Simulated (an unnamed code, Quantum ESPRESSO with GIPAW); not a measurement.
# From a model of Sr₇Al₆Si₄O₂₄ glass to its ²⁷Al spectrum

Aluminosilicate glass of composition Sr₇Al₆Si₄O₂₄, as a cell of 41 atoms that classical molecular dynamics quenched from the melt and PBE relaxed. GIPAW shieldings (PBE, Quantum ESPRESSO) of its 6 Al atoms became shifts by a line fitted to 7 measured values of crystals (zero: Al³⁺ in water), with a scatter of 4.0 ppm, and field gradients by the unnamed code gave the quadrupolar shapes. The spectrum is drawn for fast spinning at 9.4 T, each atom's line broadened by 5 ppm.

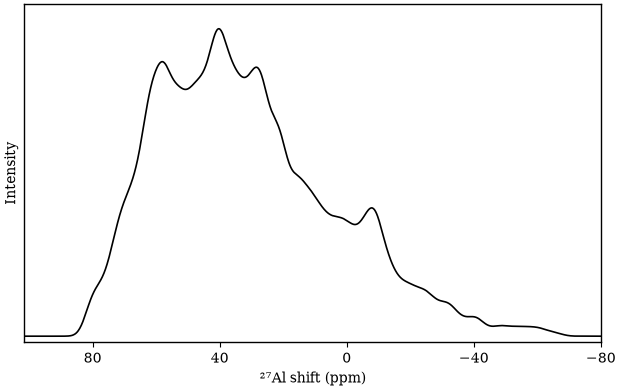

The isotropic shifts run from 82.2 to 53.1 ppm. No two atoms of a glass have quite the same surroundings, which spreads their shifts into a band. Its humps here come from there being just 6 atoms. At 9.4 T the second-order quadrupolar effect moves the lines to the right of these isotropic shifts, by 37 ppm on average, and gives them a tail; both fall with the square of the field.

Unless a measurement is named, the values are calculated.

Wall times in the study that this comes from, which may hold more runs than are used here (PBE, Sr7Al6Si4O24, 41 atoms), on shared hosts:

| program | run | k-mesh | cutoff | hardware | wall time |
| --- | --- | --- | --- | --- | --- |
| unnamed code | cell relaxation | 2×2×2 | 420 eV | 4 threads of Arm Neoverse V1 | 4.8 min |
| unnamed code | SCF and fields at the nuclei | 2×2×2 | 420 eV | 4 threads of Arm Neoverse V1 | 32 s |

Each time is that of one step. Some steps read the files of earlier runs, which need not all be listed here.

[This study's Quantum ESPRESSO runs used a patched development version (8.0dev).]
